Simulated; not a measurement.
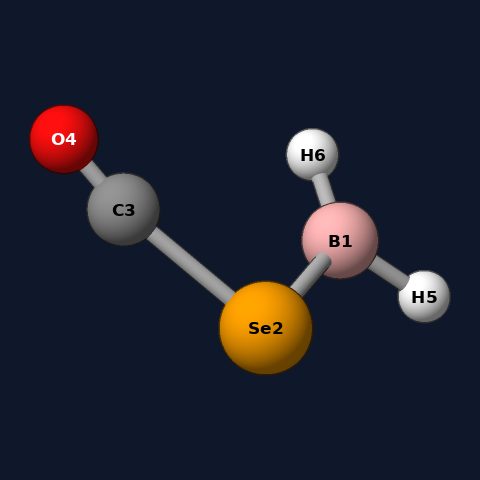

The questions are on Mulliken charges. Charge +1, singlet. Geometry: atoms displaced at random (about 0.13 Å) from a stationary point of GFN2-xTB. Properties computed with RKS PBE0-D4/def2-TZVPP.

> Which atom carries the highest charge (most positive or least negative)?

Se2 (0.45 e).

> And the lowest?

B1 (−0.06 e).

List the Mulliken charges.

| atom | value (e) |
| --- | --- |
| B1 | −0.06 |
| Se2 | 0.45 |
| C3 | 0.14 |
| O4 | 0.26 |
| H5 | 0.09 |
| H6 | 0.13 |

Mulliken values depend strongly on the basis set and can even reverse the polarity of a bond.

Time and hardware: the PBE0-D4/def2-TZVPP run behind this (6 atoms in its input) needed 2.1 s of wall time on 4 threads (processor not recorded). The program was a development build.
